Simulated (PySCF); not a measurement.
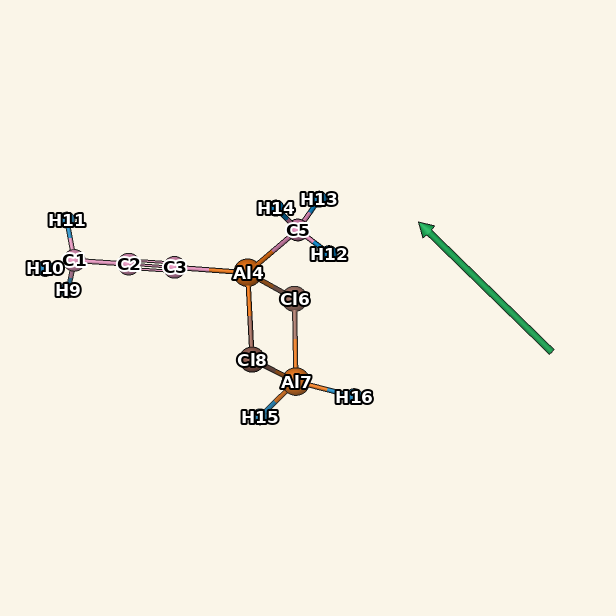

The arrow beside the molecule shows the direction of the dipole moment, from the negative to the positive end (its length means nothing). The computed structure is the end point of a GFN2-xTB optimisation. No frequency run is at hand to confirm it as a minimum. Properties computed with PBE0/pcSseg-1, gas phase (PySCF 2.14.0).

How large is the dipole moment?

2.39 D; it points from the side of H16 to the side of H11 (the outermost atoms at the two ends).

The geometry is semi-empirical. Around Al such bond lengths and angles can be off by a tenth of an ångström or more and by several degrees, and values that hang on the shape move with them.

Cost: the PBE0/pcSseg-1 NMR shielding run behind this (16 atoms in its input) took 67 s on one thread of Arm Neoverse N1, with a peak memory of 0.92 GiB. The host was shared, so the time is rough.
